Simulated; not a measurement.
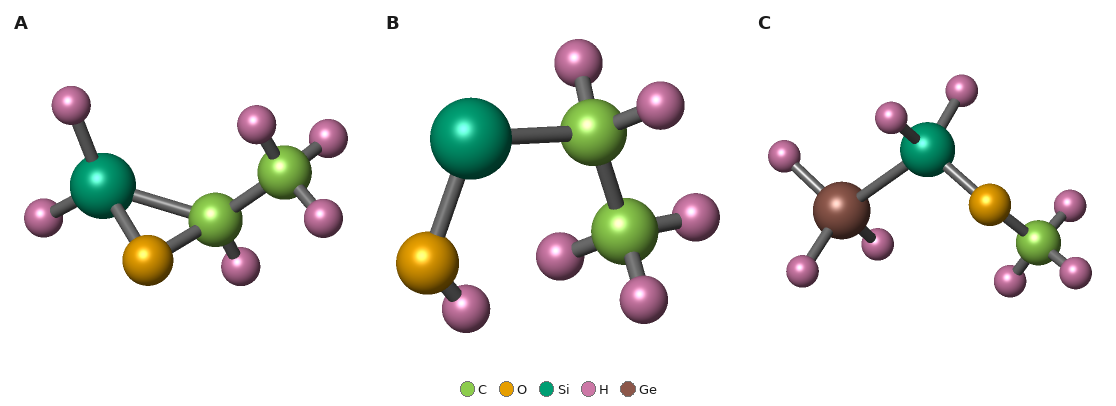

The picture comes from a calculation with the program.

Which panel belongs to which SMILES?
(1) C[C@H]1O[SiH2]1
(2) CO[SiH2][GeH3]
(3) CC[Si]O

A is (1), B is (3), C is (2).

Cost: 3 timed runs behind this (inputs of 10 to 12 atoms) took 14 to 44 s of wall time each, on 2 to 4 threads of various Arm Neoverse and Intel Xeon processors. The hosts were shared, and the program was a development build.
